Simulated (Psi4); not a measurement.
# Run report: SnHCl₃O, property calculation

The run: property calculation of SnHCl₃O. Method and program: PBE0/def2-SVPD, RKS, core potentials def2 (Psi4 1.11).

The geometry comes from this level: PBE0-D4/def2-TZVP.

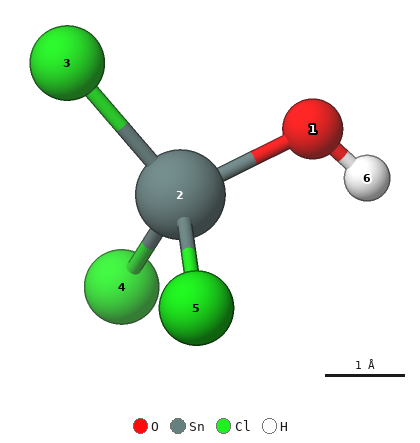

The structure as given in the input (ball-and-stick view, seen at a tilt; atoms are numbered from 1 in the order of the input). Sticks mark near contacts.

Input (run.py):
```python
import psi4

psi4.set_memory(1600000000)
psi4.set_num_threads(1)
psi4.set_output_file('output.dat', False)

molecule = psi4.geometry("""
0 1
O     -1.27424233     0.90234422     2.57683054
Sn     0.47602201    -0.37983495    -0.35885899
Cl     3.64943909    -2.89071405     1.12495396
Cl    -2.22118409    -2.66697048    -2.87143885
Cl     2.08814737     2.88353309    -2.71969384
H     -2.63824664     2.03051072     2.16109080
units bohr
symmetry c1
""")

psi4.set_options(dict(basis='def2-SVPD', reference='rks', puream=True, scf_type='pk', dft_radial_points=99, dft_spherical_points=590))

e_tot, wfn = psi4.energy('pbe0', molecule=molecule, return_wfn=True)
psi4.oeprop(wfn, 'DIPOLE', 'QUADRUPOLE', 'MULLIKEN_CHARGES', 'LOWDIN_CHARGES')
print('E =', round(e_tot, 9))
for k, v in sorted(psi4.core.scalar_variables().items()):
    print(f'{k:45s} {v:18.10f}')
```

Command:
```bash
python run.py
```

The program's output:
```
Psi4 1.11 release

   => Loading Basis Set <=

    Name: DEF2-SVPD
    Role: ORBITAL
    Keyword: BASIS

    !!!  WARNING: ECP capability is in beta. Please check occupations closely.  !!!

         ---------------------------------------------------------
                                   SCF
                              RKS Reference
                        1 Threads,   1525 MiB Core
         ---------------------------------------------------------

  ==> Geometry <==

    Molecular point group: c1
    Full point group: C1

    Geometry (in Bohr), charge = 0, multiplicity = 1:

       Center              X                  Y                   Z               Mass
    ------------   -----------------  -----------------  -----------------  -----------------
         O           -1.923509861234     1.409250370321     3.221179314099    15.994914619570
         SN          -0.173245521234     0.127071200321     0.285489784099   119.902201630000
         CL           3.000171558766    -2.383807899679     1.769302734099    34.968852682000
         CL          -2.870451621234    -2.160064329679    -2.227090075901    34.968852682000
         CL           1.438879838766     3.390439240321    -2.075345065901    34.968852682000
         H           -3.287514171234     2.537416870321     2.805439574099     1.007825032230

  Running in c1 symmetry.

  Rotational constants: A =      0.04714  B =      0.04608  C =      0.03427 [cm^-1]
  Rotational constants: A =   1413.11096  B =   1381.42256  C =   1027.30558 [MHz]
  Nuclear repulsion =  508.647711443003288

  Charge       = 0
  Multiplicity = 1
  Electrons    = 82
  Nalpha       = 41
  Nbeta        = 41

  ==> Algorithm <==

  SCF Algorithm Type is PK.
  DIIS enabled.
  MOM disabled.
  Fractional occupation disabled.
  Guess Type is SAD.
  Energy threshold   = 1.00e-06
  Density threshold  = 1.00e-06
  Integral threshold = 1.00e-12

  ==> Primary Basis <==

  Basis Set: DEF2-SVPD
    Blend: DEF2-SVPD
    Number of shells: 58
    Number of basis functions: 144
    Number of Cartesian functions: 155
    Spherical Harmonics?: true
    Max angular momentum: 2

  Core potential: DEF2-SVPD
    Number of shells: 4
    Number of ECP primitives: 18
    Number of ECP core electrons: 28
    Max angular momentum: 3

  ==> DFT Potential <==

   => LibXC <=

    Version 7.1.2

   => Composite Functional: PBE0 <=

    PBE0 Hyb-GGA Exchange-Correlation Functional

    Deriv               =              1
    GGA                 =           TRUE
    Meta                =          FALSE

    Exchange Hybrid     =           TRUE
    MP2 Hybrid          =          FALSE

   => Exchange Functionals <=

    0.7500   Perdew, Burke & Ernzerhof

   => Exact (HF) Exchange <=

    0.2500               HF

   => Correlation Functionals <=

    1.0000   Perdew, Burke & Ernzerhof

   => LibXC Density Thresholds  <==

    XC_HYB_GGA_XC_PBEH:  1.00E-15

   => Molecular Quadrature <=

    Radial Scheme          =       TREUTLER
    Pruning Scheme         =           NONE
    Nuclear Scheme         =       TREUTLER

    Blocking Scheme        =         OCTREE
    BS radius alpha        =              1
    Pruning alpha          =              1
    Radial Points          =             99
    Spherical Points       =            590
    Total Points           =         334118
    Total Blocks           =           2548
    Max Points             =            256
    Max Functions          =            136
    Weights Tolerance      =       1.00E-15

  ==> Integral Setup <==

  Using in-core PK algorithm.
   Calculation information:
      Number of atoms:                   6
      Number of AO shells:              58
      Number of primitives:            109
      Number of atomic orbitals:       155
      Number of basis functions:       144

      Integral cutoff                 1.00e-12
      Number of threads:                 1

  Performing in-core PK
  Using 109004040 doubles for integral storage.
  We computed 1256956 shell quartets total.
  Whereas there are 1464616 unique shell quartets.

  ==> DiskJK: Disk-Based J/K Matrices <==

    J tasked:                  Yes
    K tasked:                  Yes
    wK tasked:                  No
    Memory [MiB]:             1029
    Schwarz Cutoff:          1E-12

  Cached 10.0% of DFT collocation blocks in 0.100 [GiB].

  Minimum eigenvalue in the overlap matrix is 5.8226972149E-04.
  Reciprocal condition number of the overlap matrix is 7.7531352896E-05.
    Using symmetric orthogonalization.

  ==> Pre-Iterations <==

  SCF Guess: Superposition of Atomic Densities via on-the-fly atomic UHF (no occupation information).

   -------------------------
    Irrep   Nso     Nmo
   -------------------------
     A        144     144
   -------------------------
    Total     144     144
   -------------------------

  ==> Iterations <==

                        Total Energy        Delta E     RMS |[F,P]|

   @RKS iter SAD: -1668.78192297674923   -1.66878e+03   0.00000e+00
   @RKS iter   1: -1669.48090824897417   -6.98985e-01   6.33428e-03 DIIS/ADIIS
   @RKS iter   2: -1668.61204398189307    8.68864e-01   1.12283e-02 DIIS/ADIIS
   @RKS iter   3: -1669.83562567673403   -1.22358e+00   1.95830e-03 DIIS/ADIIS
   @RKS iter   4: -1669.86921391756528   -3.35882e-02   7.00433e-04 DIIS/ADIIS
   @RKS iter   5: -1669.87365966303673   -4.44575e-03   2.36936e-04 DIIS/ADIIS
   @RKS iter   6: -1669.87431298591946   -6.53323e-04   3.29407e-05 DIIS
   @RKS iter   7: -1669.87432282917598   -9.84326e-06   7.16761e-06 DIIS
   @RKS iter   8: -1669.87432331463606   -4.85460e-07   8.17174e-07 DIIS
  Energy and wave function converged.

  ==> Post-Iterations <==

   Electrons on quadrature grid:
      Ntotal   =   82.0000009965 ; deviation = 9.965e-07

    Orbital Energies [Eh]
    ---------------------

    Doubly Occupied:

       1A   -101.718076     2A   -101.716131     3A   -101.715986
       4A    -19.258010     5A     -9.566228     6A     -9.564190
       7A     -9.564051     8A     -7.306127     9A     -7.303910
      10A     -7.303775    11A     -7.298698    12A     -7.298673
      13A     -7.296822    14A     -7.296701    15A     -7.296679
      16A     -7.296559    17A     -5.247228    18A     -3.581739
      19A     -3.581203    20A     -3.578964    21A     -1.161276
      22A     -1.151596    23A     -1.151335    24A     -1.143446
      25A     -1.142801    26A     -1.019735    27A     -0.878304
      28A     -0.855324    29A     -0.853322    30A     -0.581560
      31A     -0.506367    32A     -0.437985    33A     -0.437198
      34A     -0.408813    35A     -0.375671    36A     -0.373451
      37A     -0.369291    38A     -0.368510    39A     -0.363238
      40A     -0.358853    41A     -0.357538

    Virtual:

      42A     -0.112040    43A     -0.015690    44A      0.002547
      45A      0.004929    46A      0.015301    47A      0.051770
      48A      0.064434    49A      0.064790    50A      0.074585
      51A      0.079081    52A      0.080180    53A      0.089331
      54A      0.090758    55A      0.099797    56A      0.122066
      57A      0.132034    58A      0.135843    59A      0.138995
      60A      0.140188    61A      0.141038    62A      0.154468
      63A      0.167581    64A      0.174211    65A      0.198996
      66A      0.201179    67A      0.234202    68A      0.239247
      69A      0.250155    70A      0.251589    71A      0.275705
      72A      0.281993    73A      0.290073    74A      0.293721
      75A      0.297981    76A      0.311302    77A      0.317977
      78A      0.326110    79A      0.339121    80A      0.344342
      81A      0.349160    82A      0.351681    83A      0.355905
      84A      0.361820    85A      0.384409    86A      0.406056
      87A      0.433437    88A      0.472228    89A      0.490330
      90A      0.510311    91A      0.522608    92A      0.535981
      93A      0.541375    94A      0.567928    95A      0.646997
      96A      0.653628    97A      0.656168    98A      0.681775
      99A      0.694992   100A      0.743847   101A      0.836478
     102A      0.843646   103A      0.893924   104A      0.968367
     105A      0.969656   106A      0.971638   107A      0.972610
     108A      0.985300   109A      0.988562   110A      0.999659
     111A      1.007302   112A      1.007478   113A      1.008776
     114A      1.010144   115A      1.030430   116A      1.046392
     117A      1.062287   118A      1.064186   119A      1.089667
     120A      1.109844   121A      1.127858   122A      1.156535
     123A      1.190438   124A      1.193107   125A      1.239313
     126A      1.255315   127A      1.371448   128A      1.433032
     129A      1.467576   130A      1.482510   131A      1.635564
     132A      1.726340   133A      1.783639   134A      1.955107
     135A      2.284367   136A      2.845825   137A      2.852113
     138A      3.005984   139A      3.016504   140A      3.852760
     141A     15.663456   142A     15.778208   143A     15.906321
     144A     52.298747

    Final Occupation by Irrep:
              A
    DOCC [    41 ]
    NA   [    41 ]
    NB   [    41 ]

  @RKS Final Energy: -1669.87432331463606

   => Energetics <=

    Nuclear Repulsion Energy =            508.6477114430032884
    One-Electron Energy =               -3399.4367633171486887
    Two-Electron Energy =                1305.1391709802235255
    DFT Exchange-Correlation Energy =     -84.2244424207139986
    Empirical Dispersion Energy =           0.0000000000000000
    VV10 Nonlocal Energy =                  0.0000000000000000
    Total Energy =                      -1669.8743233146360581

Computation Completed

Properties will be evaluated at   0.000000,   0.000000,   0.000000 [a0]

Properties computed using the SCF density matrix

 Multipole Moments:

 ------------------------------------------------------------------------------------
     Multipole            Electronic (a.u.)      Nuclear  (a.u.)        Total (a.u.)
 ------------------------------------------------------------------------------------

 L = 1.  Multiply by 2.5417464519 to convert [e a0] to [Debye]
 Dipole X            :         -4.5877776            4.1792017           -0.4085760
 Dipole Y            :          3.3358618           -3.0013746            0.3344872
 Dipole Z            :          8.1799649           -8.2076016           -0.0276366
 Magnitude           :                                                    0.5287531

 ------------------------------------------------------------------------------------

	total time  =         16 seconds =       0.27 minutes

Properties will be evaluated at   0.000000,   0.000000,   0.000000 [a0]
OEProp: No title given, name of density matrix used for the following properties is 'SCF density'

 Multipole Moments:

 ------------------------------------------------------------------------------------
     Multipole            Electronic (a.u.)      Nuclear  (a.u.)        Total (a.u.)
 ------------------------------------------------------------------------------------

 L = 1.  Multiply by 2.5417464519 to convert [e a0] to [Debye]
 Dipole X            :         -4.5877776            4.1792017           -0.4085760
 Dipole Y            :          3.3358618           -3.0013746            0.3344872
 Dipole Z            :          8.1799649           -8.2076016           -0.0276366
 Magnitude           :                                                    0.5287531

 L = 2.  Multiply by 1.3450342976 to convert [e a0^2] to [Debye ang]
 Quadrupole XX       :       -419.0994482          369.3524295          -49.7470187
 Quadrupole XY       :        -38.5559768           36.2465876           -2.3093892
 Quadrupole XZ       :        -88.9940710           88.2726961           -0.7213748
 Quadrupole YY       :       -444.8386754          394.0210495          -50.8176259
 Quadrupole YZ       :         65.9472126          -65.3047125            0.6425001
 Quadrupole ZZ       :       -357.3350218          303.4276895          -53.9073323
 Traceless XX        :        -12.0083997           13.7520400            1.7436403
 Traceless YY        :        -37.7476269           38.4206600            0.6730331
 Traceless ZZ        :         49.7560267          -52.1727000           -2.4166734

 ------------------------------------------------------------------------------------
  Mulliken Charges: (a.u.)
   Center  Symbol    Alpha    Beta     Spin     Total
       1     O     4.42159  4.42159  0.00000 -0.84317
       2    SN     9.86210  9.86210  0.00000  2.27579
       3    CL     8.77389  8.77389  0.00000 -0.54779
       4    CL     8.77081  8.77081  0.00000 -0.54162
       5    CL     8.77122  8.77122  0.00000 -0.54244
       6     H     0.40038  0.40038  0.00000  0.19924

   Total alpha = 41.00000, Total beta = 41.00000, Total charge = -0.00000

  Lowdin Charges: (a.u.)
   Center  Symbol    Alpha    Beta     Spin     Total
       1     O     4.18209  4.18209  0.00000 -0.36418
       2    SN    10.63423 10.63423  0.00000  0.73155
       3    CL     8.53533  8.53533  0.00000 -0.07066
       4    CL     8.54708  8.54708  0.00000 -0.09415
       5    CL     8.54722  8.54722  0.00000 -0.09444
       6     H     0.55405  0.55405  0.00000 -0.10811

  Total alpha = 41.00000, Total beta = 41.00000, Total charge = -0.00000
```

Standard output:
```
E = -1669.874323315
CURRENT ENERGY                                  -1669.8743233146
CURRENT REFERENCE ENERGY                        -1669.8743233146
DD SOLVATION ENERGY                                 0.0000000000
DFT FUNCTIONAL TOTAL ENERGY                     -1669.8743233146
DFT TOTAL ENERGY                                -1669.8743233146
DFT VV10 ENERGY                                     0.0000000000
DFT XC ENERGY                                     -84.2244424207
GRID ELECTRONS ALPHA                               41.0000004983
GRID ELECTRONS BETA                                41.0000004983
GRID ELECTRONS TOTAL                               82.0000009965
NUCLEAR REPULSION ENERGY                          508.6477114430
ONE-ELECTRON ENERGY                             -3399.4367633171
PCM POLARIZATION ENERGY                             0.0000000000
PE ENERGY                                           0.0000000000
SCF ITERATION ENERGY                            -1669.8743233146
SCF ITERATIONS                                      8.0000000000
SCF TOTAL ENERGY                                -1669.8743233146
TWO-ELECTRON ENERGY                              1305.1391709802
XC GRID RADIAL POINTS                              99.0000000000
XC GRID SPHERICAL POINTS                          590.0000000000
XC GRID TOTAL POINTS                           334118.0000000000
```

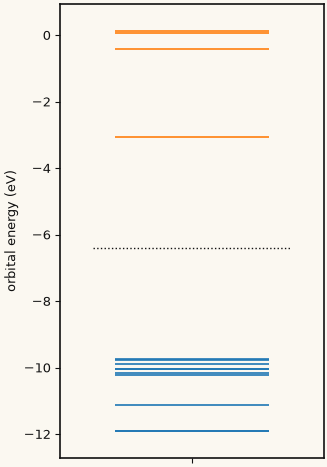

Orbital energies near the frontier; the dotted line parts filled from empty levels, and levels within 0.02 eV of each other stand side by side. Highest filled −9.73 eV, lowest empty −3.05 eV, 6.68 eV apart.

Summary:

```csv
quantity,value
outcome,converged
total energy,−1669.874323 hartree
basis functions,144
HOMO,−9.73 eV
LUMO,−3.05 eV
dipole moment,1.34 D
hardware,"1 thread of AMD EPYC (Zen 5), 16 GiB of memory available, shared host"
wall time,16 s
peak memory,1.1 GiB
```
